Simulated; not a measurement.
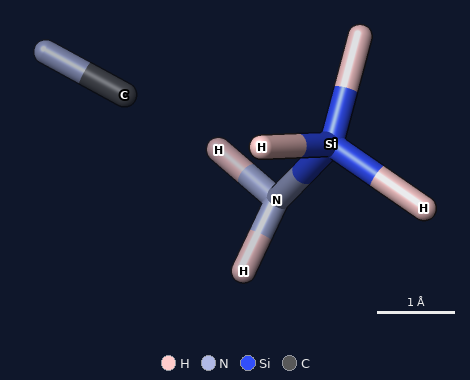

Fig. 1: The structure as given in the input (stick view, seen at a tilt).

# Molecular dynamics of CH$_{5}$N$_{2}$Si (part 1 of 3)

System: CH$_{5}$N$_{2}$Si, multiplicity 2.
Method: UKS PBE/def2-SVP.

It belongs to a series of runs on one base structure; here: dynamics from the highest image of the converged band.

### Log
```
Engine: dft, x86_64-unknown-linux-gnu
Functional definition: PBE
  parameter kappa = 0.804
  parameter beta = 0.06672455060314922
  exchange = pbe_x(kappa = kappa, mu = beta*pi^2/3)
  correlation = pbe_c(beta = beta)
988 factors; their error is unknown
mean field evaluation 1: about -11949.5322 eV, gradient 4.2e1 eV
mean field evaluation 2: about -11875.3260 eV, gradient 1.0e2 eV
mean field evaluation 4: about -11957.5691 eV, gradient 7.4e0 eV
mean field evaluation 8: about -11958.1776 eV, gradient 3.5e-1 eV
mean field evaluation 16: about -11958.1124 eV, gradient 7.7e-4 eV
mean field evaluation 32: about -11958.0681 eV, gradient 2.3e0 eV
mean field -11958.11235383 eV, -439.4525235037 hartree, gradient 5.1e-5 eV, S^2 0.753455; 3 other end points of the search recorded, 0 dependent functions left out
the calculation of the forces begins
reference -11958.11238538 eV, -439.4525246629 hartree; 20, 19 occupied and 65, 66 virtual orbitals, 988 factors
md step     0: t =     0.00 fs  T =   100.0 K  F+E_penalty+E_count = -11958.11235383 eV  E_kin = 0.090482 eV  conserved = -11958.02187183 eV  (96 SCF iters)
these checks for a lower state are left out or cut short: starts, cluster_reference, orbital_swaps, neighbouring_geometries, increment
988 factors; their error is unknown
mean field -11958.11090823 eV, -439.4524703788 hartree, gradient 1.2e-5 eV, S^2 0.753459; 0 other end points of the search recorded, 0 dependent functions left out
the calculation of the forces begins
reference -11958.11093980 eV, -439.4524715389 hartree; 20, 19 occupied and 65, 66 virtual orbitals, 988 factors
md step     1: t =     0.50 fs  T =    98.4 K  F+E_penalty+E_count = -11958.11090823 eV  E_kin = 0.089053 eV  conserved = -11958.02185500 eV  (37 SCF iters)
[... from here on the SCF iterations and repeated set-up lines of each step are left out, up to the last step ...]
md step     2: t =     1.00 fs  T =    94.1 K  F+E_penalty+E_count = -11958.10698061 eV  E_kin = 0.085172 eV  conserved = -11958.02180909 eV  (37 SCF iters)
md step     3: t =     1.50 fs  T =    87.9 K  F+E_penalty+E_count = -11958.10130245 eV  E_kin = 0.079553 eV  conserved = -11958.02174947 eV  (37 SCF iters)
md step     4: t =     2.00 fs  T =    80.8 K  F+E_penalty+E_count = -11958.09482881 eV  E_kin = 0.073137 eV  conserved = -11958.02169172 eV  (37 SCF iters)
md step     5: t =     2.50 fs  T =    73.9 K  F+E_penalty+E_count = -11958.08849182 eV  E_kin = 0.066844 eV  conserved = -11958.02164826 eV  (37 SCF iters)
md step     6: t =     3.00 fs  T =    67.8 K  F+E_penalty+E_count = -11958.08300100 eV  E_kin = 0.061375 eV  conserved = -11958.02162554 eV  (37 SCF iters)
md step     7: t =     3.50 fs  T =    63.1 K  F+E_penalty+E_count = -11958.07873565 eV  E_kin = 0.057112 eV  conserved = -11958.02162402 eV  (37 SCF iters)
md step     8: t =     4.00 fs  T =    59.8 K  F+E_penalty+E_count = -11958.07574146 eV  E_kin = 0.054104 eV  conserved = -11958.02163748 eV  (37 SCF iters)
md step     9: t =     4.50 fs  T =    57.7 K  F+E_penalty+E_count = -11958.07382562 eV  E_kin = 0.052170 eV  conserved = -11958.02165611 eV  (36 SCF iters)
md step    10: t =     5.00 fs  T =    56.4 K  F+E_penalty+E_count = -11958.07271102 eV  E_kin = 0.051041 eV  conserved = -11958.02166982 eV  (37 SCF iters)
md step    11: t =     5.50 fs  T =    55.8 K  F+E_penalty+E_count = -11958.07219340 eV  E_kin = 0.050520 eV  conserved = -11958.02167305 eV  (37 SCF iters)
md step    12: t =     6.00 fs  T =    55.9 K  F+E_penalty+E_count = -11958.07222983 eV  E_kin = 0.050563 eV  conserved = -11958.02166714 eV  (37 SCF iters)
md step    13: t =     6.50 fs  T =    56.6 K  F+E_penalty+E_count = -11958.07291104 eV  E_kin = 0.051249 eV  conserved = -11958.02166184 eV  (30 SCF iters)
md step    14: t =     7.00 fs  T =    58.2 K  F+E_penalty+E_count = -11958.07431365 eV  E_kin = 0.052644 eV  conserved = -11958.02166982 eV  (30 SCF iters)
md step    15: t =     7.50 fs  T =    60.4 K  F+E_penalty+E_count = -11958.07630808 eV  E_kin = 0.054610 eV  conserved = -11958.02169848 eV  (30 SCF iters)
md step    16: t =     8.00 fs  T =    62.7 K  F+E_penalty+E_count = -11958.07844304 eV  E_kin = 0.056698 eV  conserved = -11958.02174504 eV  (31 SCF iters)
md step    17: t =     8.50 fs  T =    64.3 K  F+E_penalty+E_count = -11958.07999733 eV  E_kin = 0.058203 eV  conserved = -11958.02179478 eV  (37 SCF iters)
md step    18: t =     9.00 fs  T =    64.5 K  F+E_penalty+E_count = -11958.08020753 eV  E_kin = 0.058380 eV  conserved = -11958.02182774 eV  (36 SCF iters)
md step    19: t =     9.50 fs  T =    62.7 K  F+E_penalty+E_count = -11958.07857086 eV  E_kin = 0.056742 eV  conserved = -11958.02182870 eV  (37 SCF iters)
md step    20: t =    10.00 fs  T =    58.9 K  F+E_penalty+E_count = -11958.07507875 eV  E_kin = 0.053285 eV  conserved = -11958.02179405 eV  (37 SCF iters)
md step    21: t =    10.50 fs  T =    53.6 K  F+E_penalty+E_count = -11958.07027554 eV  E_kin = 0.048543 eV  conserved = -11958.02173270 eV  (37 SCF iters)
md step    22: t =    11.00 fs  T =    48.0 K  F+E_penalty+E_count = -11958.06512298 eV  E_kin = 0.043461 eV  conserved = -11958.02166213 eV  (37 SCF iters)
md step    23: t =    11.50 fs  T =    43.2 K  F+E_penalty+E_count = -11958.06073025 eV  E_kin = 0.039128 eV  conserved = -11958.02160180 eV  (30 SCF iters)
md step    24: t =    12.00 fs  T =    40.3 K  F+E_penalty+E_count = -11958.05804899 eV  E_kin = 0.036482 eV  conserved = -11958.02156710 eV  (29 SCF iters)
md step    25: t =    12.50 fs  T =    39.9 K  F+E_penalty+E_count = -11958.05762937 eV  E_kin = 0.036064 eV  conserved = -11958.02156565 eV  (30 SCF iters)
md step    26: t =    13.00 fs  T =    41.9 K  F+E_penalty+E_count = -11958.05950056 eV  E_kin = 0.037905 eV  conserved = -11958.02159519 eV  (30 SCF iters)
md step    27: t =    13.50 fs  T =    45.9 K  F+E_penalty+E_count = -11958.06320240 eV  E_kin = 0.041557 eV  conserved = -11958.02164526 eV  (31 SCF iters)
md step    28: t =    14.00 fs  T =    51.1 K  F+E_penalty+E_count = -11958.06795001 eV  E_kin = 0.046250 eV  conserved = -11958.02170013 eV  (37 SCF iters)
md step    29: t =    14.50 fs  T =    56.5 K  F+E_penalty+E_count = -11958.07288231 eV  E_kin = 0.051139 eV  conserved = -11958.02174358 eV  (37 SCF iters)
md step    30: t =    15.00 fs  T =    61.4 K  F+E_penalty+E_count = -11958.07731695 eV  E_kin = 0.055552 eV  conserved = -11958.02176463 eV  (37 SCF iters)
md step    31: t =    15.50 fs  T =    65.4 K  F+E_penalty+E_count = -11958.08092268 eV  E_kin = 0.059160 eV  conserved = -11958.02176230 eV  (37 SCF iters)
md step    32: t =    16.00 fs  T =    68.5 K  F+E_penalty+E_count = -11958.08373716 eV  E_kin = 0.061989 eV  conserved = -11958.02174783 eV  (37 SCF iters)
md step    33: t =    16.50 fs  T =    71.0 K  F+E_penalty+E_count = -11958.08600718 eV  E_kin = 0.064270 eV  conserved = -11958.02173685 eV  (37 SCF iters)
md step    34: t =    17.00 fs  T =    73.1 K  F+E_penalty+E_count = -11958.08793278 eV  E_kin = 0.066188 eV  conserved = -11958.02174527 eV  (36 SCF iters)
md step    35: t =    17.50 fs  T =    74.8 K  F+E_penalty+E_count = -11958.08944229 eV  E_kin = 0.067667 eV  conserved = -11958.02177487 eV  (37 SCF iters)
md step    36: t =    18.00 fs  T =    75.5 K  F+E_penalty+E_count = -11958.09016760 eV  E_kin = 0.068357 eV  conserved = -11958.02181011 eV  (37 SCF iters)
md step    37: t =    18.50 fs  T =    75.0 K  F+E_penalty+E_count = -11958.08967640 eV  E_kin = 0.067852 eV  conserved = -11958.02182395 eV  (37 SCF iters)
md step    38: t =    19.00 fs  T =    73.0 K  F+E_penalty+E_count = -11958.08786976 eV  E_kin = 0.066076 eV  conserved = -11958.02179371 eV  (37 SCF iters)
md step    39: t =    19.50 fs  T =    70.3 K  F+E_penalty+E_count = -11958.08531549 eV  E_kin = 0.063599 eV  conserved = -11958.02171627 eV  (37 SCF iters)
md step    40: t =    20.00 fs  T =    68.1 K  F+E_penalty+E_count = -11958.08327639 eV  E_kin = 0.061660 eV  conserved = -11958.02161635 eV  (37 SCF iters)
md step    41: t =    20.50 fs  T =    68.3 K  F+E_penalty+E_count = -11958.08332222 eV  E_kin = 0.061783 eV  conserved = -11958.02153891 eV  (37 SCF iters)
md step    42: t =    21.00 fs  T =    72.0 K  F+E_penalty+E_count = -11958.08665172 eV  E_kin = 0.065126 eV  conserved = -11958.02152579 eV  (37 SCF iters)
md step    43: t =    21.50 fs  T =    79.4 K  F+E_penalty+E_count = -11958.09345981 eV  E_kin = 0.071866 eV  conserved = -11958.02159365 eV  (37 SCF iters)
md step    44: t =    22.00 fs  T =    89.5 K  F+E_penalty+E_count = -11958.10269218 eV  E_kin = 0.080969 eV  conserved = -11958.02172366 eV  (37 SCF iters)
md step    45: t =    22.50 fs  T =   100.0 K  F+E_penalty+E_count = -11958.11233148 eV  E_kin = 0.090460 eV  conserved = -11958.02187197 eV  (37 SCF iters)
md step    46: t =    23.00 fs  T =   108.4 K  F+E_penalty+E_count = -11958.12006669 eV  E_kin = 0.098077 eV  conserved = -11958.02199000 eV  (37 SCF iters)
md step    47: t =    23.50 fs  T =   112.7 K  F+E_penalty+E_count = -11958.12403838 eV  E_kin = 0.101994 eV  conserved = -11958.02204414 eV  (37 SCF iters)
md step    48: t =    24.00 fs  T =   112.0 K  F+E_penalty+E_count = -11958.12337958 eV  E_kin = 0.101357 eV  conserved = -11958.02202214 eV  (37 SCF iters)
md step    49: t =    24.50 fs  T =   106.6 K  F+E_penalty+E_count = -11958.11842765 eV  E_kin = 0.096496 eV  conserved = -11958.02193122 eV  (37 SCF iters)
md step    50: t =    25.00 fs  T =    98.2 K  F+E_penalty+E_count = -11958.11061293 eV  E_kin = 0.088818 eV  conserved = -11958.02179497 eV  (37 SCF iters)
md step    51: t =    25.50 fs  T =    88.9 K  F+E_penalty+E_count = -11958.10208639 eV  E_kin = 0.080439 eV  conserved = -11958.02164734 eV  (37 SCF iters)
md step    52: t =    26.00 fs  T =    81.4 K  F+E_penalty+E_count = -11958.09517883 eV  E_kin = 0.073653 eV  conserved = -11958.02152590 eV  (86 SCF iters)
md step    53: t =    26.50 fs  T =    77.7 K  F+E_penalty+E_count = -11958.09180548 eV  E_kin = 0.070343 eV  conserved = -11958.02146271 eV  (37 SCF iters)
md step    54: t =    27.00 fs  T =    79.0 K  F+E_penalty+E_count = -11958.09295860 eV  E_kin = 0.071482 eV  conserved = -11958.02147626 eV  (37 SCF iters)
md step    55: t =    27.50 fs  T =    84.9 K  F+E_penalty+E_count = -11958.09842324 eV  E_kin = 0.076858 eV  conserved = -11958.02156544 eV  (37 SCF iters)
md step    56: t =    28.00 fs  T =    94.0 K  F+E_penalty+E_count = -11958.10680306 eV  E_kin = 0.085094 eV  conserved = -11958.02170947 eV  (37 SCF iters)
md step    57: t =    28.50 fs  T =   103.9 K  F+E_penalty+E_count = -11958.11586025 eV  E_kin = 0.093989 eV  conserved = -11958.02187167 eV  (36 SCF iters)
md step    58: t =    29.00 fs  T =   111.7 K  F+E_penalty+E_count = -11958.12310634 eV  E_kin = 0.101101 eV  conserved = -11958.02200548 eV  (37 SCF iters)
md step    59: t =    29.50 fs  T =   115.5 K  F+E_penalty+E_count = -11958.12653663 eV  E_kin = 0.104472 eV  conserved = -11958.02206455 eV  (37 SCF iters)
md step    60: t =    30.00 fs  T =   114.2 K  F+E_penalty+E_count = -11958.12534175 eV  E_kin = 0.103323 eV  conserved = -11958.02201847 eV  (37 SCF iters)
md step    61: t =    30.50 fs  T =   108.8 K  F+E_penalty+E_count = -11958.12034428 eV  E_kin = 0.098471 eV  conserved = -11958.02187325 eV  (37 SCF iters)
md step    62: t =    31.00 fs  T =   101.9 K  F+E_penalty+E_count = -11958.11385737 eV  E_kin = 0.092172 eV  conserved = -11958.02168523 eV  (36 SCF iters)
md step    63: t =    31.50 fs  T =    96.4 K  F+E_penalty+E_count = -11958.10880023 eV  E_kin = 0.087256 eV  conserved = -11958.02154386 eV  (36 SCF iters)
md step    64: t =    32.00 fs  T =    94.8 K  F+E_penalty+E_count = -11958.10733402 eV  E_kin = 0.085809 eV  conserved = -11958.02152522 eV  (37 SCF iters)
md step    65: t =    32.50 fs  T =    97.4 K  F+E_penalty+E_count = -11958.10973043 eV  E_kin = 0.088089 eV  conserved = -11958.02164146 eV  (37 SCF iters)
md step    66: t =    33.00 fs  T =   102.1 K  F+E_penalty+E_count = -11958.11421580 eV  E_kin = 0.092388 eV  conserved = -11958.02182767 eV  (36 SCF iters)
md step    67: t =    33.50 fs  T =   106.1 K  F+E_penalty+E_count = -11958.11795125 eV  E_kin = 0.095967 eV  conserved = -11958.02198415 eV  (35 SCF iters)
md step    68: t =    34.00 fs  T =   106.7 K  F+E_penalty+E_count = -11958.11853884 eV  E_kin = 0.096503 eV  conserved = -11958.02203601 eV  (35 SCF iters)
md step    69: t =    34.50 fs  T =   103.0 K  F+E_penalty+E_count = -11958.11517104 eV  E_kin = 0.093203 eV  conserved = -11958.02196796 eV  (36 SCF iters)
md step    70: t =    35.00 fs  T =    96.2 K  F+E_penalty+E_count = -11958.10889003 eV  E_kin = 0.087071 eV  conserved = -11958.02181952 eV  (36 SCF iters)
md step    71: t =    35.50 fs  T =    88.8 K  F+E_penalty+E_count = -11958.10200175 eV  E_kin = 0.080345 eV  conserved = -11958.02165637 eV  (36 SCF iters)
md step    72: t =    36.00 fs  T =    83.5 K  F+E_penalty+E_count = -11958.09706670 eV  E_kin = 0.075528 eV  conserved = -11958.02153901 eV  (36 SCF iters)
md step    73: t =    36.50 fs  T =    82.3 K  F+E_penalty+E_count = -11958.09594731 eV  E_kin = 0.074444 eV  conserved = -11958.02150331 eV  (36 SCF iters)
md step    74: t =    37.00 fs  T =    85.8 K  F+E_penalty+E_count = -11958.09922664 eV  E_kin = 0.077671 eV  conserved = -11958.02155585 eV  (37 SCF iters)
md step    75: t =    37.50 fs  T =    93.3 K  F+E_penalty+E_count = -11958.10608728 eV  E_kin = 0.084407 eV  conserved = -11958.02168003 eV  (37 SCF iters)
md step    76: t =    38.00 fs  T =   102.5 K  F+E_penalty+E_count = -11958.11457013 eV  E_kin = 0.092726 eV  conserved = -11958.02184376 eV  (37 SCF iters)
md step    77: t =    38.50 fs  T =   110.6 K  F+E_penalty+E_count = -11958.12209167 eV  E_kin = 0.100086 eV  conserved = -11958.02200555 eV  (35 SCF iters)
md step    78: t =    39.00 fs  T =   115.0 K  F+E_penalty+E_count = -11958.12613202 eV  E_kin = 0.104016 eV  conserved = -11958.02211576 eV  (36 SCF iters)
md step    79: t =    39.50 fs  T =   113.7 K  F+E_penalty+E_count = -11958.12503687 eV  E_kin = 0.102913 eV  conserved = -11958.02212384 eV  (36 SCF iters)
md step    80: t =    40.00 fs  T =   107.0 K  F+E_penalty+E_count = -11958.11878377 eV  E_kin = 0.096782 eV  conserved = -11958.02200172 eV  (36 SCF iters)
md step    81: t =    40.50 fs  T =    96.8 K  F+E_penalty+E_count = -11958.10936240 eV  E_kin = 0.087588 eV  conserved = -11958.02177461 eV  (36 SCF iters)
md step    82: t =    41.00 fs  T =    87.1 K  F+E_penalty+E_count = -11958.10032668 eV  E_kin = 0.078793 eV  conserved = -11958.02153393 eV  (36 SCF iters)
md step    83: t =    41.50 fs  T =    81.7 K  F+E_penalty+E_count = -11958.09537068 eV  E_kin = 0.073969 eV  conserved = -11958.02140209 eV  (37 SCF iters)
md step    84: t =    42.00 fs  T =    82.9 K  F+E_penalty+E_count = -11958.09649352 eV  E_kin = 0.075039 eV  conserved = -11958.02145468 eV  (36 SCF iters)
md step    85: t =    42.50 fs  T =    89.8 K  F+E_penalty+E_count = -11958.10289789 eV  E_kin = 0.081237 eV  conserved = -11958.02166048 eV  (36 SCF iters)
md step    86: t =    43.00 fs  T =    99.0 K  F+E_penalty+E_count = -11958.11146881 eV  E_kin = 0.089568 eV  conserved = -11958.02190070 eV  (36 SCF iters)
md step    87: t =    43.50 fs  T =   106.6 K  F+E_penalty+E_count = -11958.11854812 eV  E_kin = 0.096496 eV  conserved = -11958.02205199 eV  (36 SCF iters)
md step    88: t =    44.00 fs  T =   110.2 K  F+E_penalty+E_count = -11958.12179817 eV  E_kin = 0.099738 eV  conserved = -11958.02206023 eV  (36 SCF iters)
md step    89: t =    44.50 fs  T =   109.5 K  F+E_penalty+E_count = -11958.12105655 eV  E_kin = 0.099103 eV  conserved = -11958.02195354 eV  (36 SCF iters)
md step    90: t =    45.00 fs  T =   106.3 K  F+E_penalty+E_count = -11958.11794926 eV  E_kin = 0.096144 eV  conserved = -11958.02180484 eV  (36 SCF iters)
md step    91: t =    45.50 fs  T =   102.9 K  F+E_penalty+E_count = -11958.11479517 eV  E_kin = 0.093112 eV  conserved = -11958.02168334 eV  (36 SCF iters)
md step    92: t =    46.00 fs  T =   101.6 K  F+E_penalty+E_count = -11958.11352670 eV  E_kin = 0.091900 eV  conserved = -11958.02162642 eV  (36 SCF iters)
md step    93: t =    46.50 fs  T =   103.3 K  F+E_penalty+E_count = -11958.11507163 eV  E_kin = 0.093432 eV  conserved = -11958.02163945 eV  (37 SCF iters)
md step    94: t =    47.00 fs  T =   107.8 K  F+E_penalty+E_count = -11958.11924041 eV  E_kin = 0.097533 eV  conserved = -11958.02170718 eV  (36 SCF iters)
md step    95: t =    47.50 fs  T =   114.0 K  F+E_penalty+E_count = -11958.12494707 eV  E_kin = 0.103141 eV  conserved = -11958.02180606 eV  (37 SCF iters)
md step    96: t =    48.00 fs  T =   120.1 K  F+E_penalty+E_count = -11958.13059018 eV  E_kin = 0.108683 eV  conserved = -11958.02190767 eV  (36 SCF iters)
md step    97: t =    48.50 fs  T =   124.4 K  F+E_penalty+E_count = -11958.13453936 eV  E_kin = 0.112565 eV  conserved = -11958.02197476 eV  (37 SCF iters)
md step    98: t =    49.00 fs  T =   125.7 K  F+E_penalty+E_count = -11958.13573884 eV  E_kin = 0.113772 eV  conserved = -11958.02196710 eV  (37 SCF iters)
md step    99: t =    49.50 fs  T =   124.3 K  F+E_penalty+E_count = -11958.13432144 eV  E_kin = 0.112459 eV  conserved = -11958.02186218 eV  (36 SCF iters)
md step   100: t =    50.00 fs  T =   121.8 K  F+E_penalty+E_count = -11958.13191203 eV  E_kin = 0.110227 eV  conserved = -11958.02168474 eV  (49 SCF iters)
md step   101: t =    50.50 fs  T =   121.2 K  F+E_penalty+E_count = -11958.13120214 eV  E_kin = 0.109685 eV  conserved = -11958.02151736 eV  (36 SCF iters)
md step   102: t =    51.00 fs  T =   125.1 K  F+E_penalty+E_count = -11958.13468457 eV  E_kin = 0.113221 eV  conserved = -11958.02146327 eV  (36 SCF iters)
md step   103: t =    51.50 fs  T =   134.3 K  F+E_penalty+E_count = -11958.14312768 eV  E_kin = 0.121554 eV  conserved = -11958.02157343 eV  (36 SCF iters)
md step   104: t =    52.00 fs  T =   147.0 K  F+E_penalty+E_count = -11958.15485108 eV  E_kin = 0.133052 eV  conserved = -11958.02179868 eV  (36 SCF iters)
md step   105: t =    52.50 fs  T =   159.6 K  F+E_penalty+E_count = -11958.16647191 eV  E_kin = 0.144453 eV  conserved = -11958.02201930 eV  (36 SCF iters)
md step   106: t =    53.00 fs  T =   168.6 K  F+E_penalty+E_count = -11958.17468410 eV  E_kin = 0.152556 eV  conserved = -11958.02212853 eV  (35 SCF iters)
md step   107: t =    53.50 fs  T =   172.1 K  F+E_penalty+E_count = -11958.17785981 eV  E_kin = 0.155764 eV  conserved = -11958.02209571 eV  (35 SCF iters)
md step   108: t =    54.00 fs  T =   170.8 K  F+E_penalty+E_count = -11958.17653197 eV  E_kin = 0.154565 eV  conserved = -11958.02196716 eV  (36 SCF iters)
md step   109: t =    54.50 fs  T =   166.8 K  F+E_penalty+E_count = -11958.17272899 eV  E_kin = 0.150910 eV  conserved = -11958.02181864 eV  (35 SCF iters)
md step   110: t =    55.00 fs  T =   162.6 K  F+E_penalty+E_count = -11958.16883204 eV  E_kin = 0.147125 eV  conserved = -11958.02170740 eV  (36 SCF iters)
md step   111: t =    55.50 fs  T =   160.3 K  F+E_penalty+E_count = -11958.16666405 eV  E_kin = 0.145009 eV  conserved = -11958.02165538 eV  (36 SCF iters)
md step   112: t =    56.00 fs  T =   160.7 K  F+E_penalty+E_count = -11958.16710326 eV  E_kin = 0.145444 eV  conserved = -11958.02165880 eV  (36 SCF iters)
md step   113: t =    56.50 fs  T =   164.0 K  F+E_penalty+E_count = -11958.17010841 eV  E_kin = 0.148403 eV  conserved = -11958.02170505 eV  (36 SCF iters)
```

The PBE/def2-SVP dynamics run behind this (9 atoms in its input) needed 8 min on 2 threads of Intel Xeon Platinum 8259CL (Skylake/Cascade Lake), with a peak memory of 0.21 GiB. Launch command: `dft run input.yaml --threads 2 --pin off --max-ram 3072MiB --backend cpu --events-out ev --progress --plain --runs-dir out`. The host was shared, so the time is rough. The program was a development build.
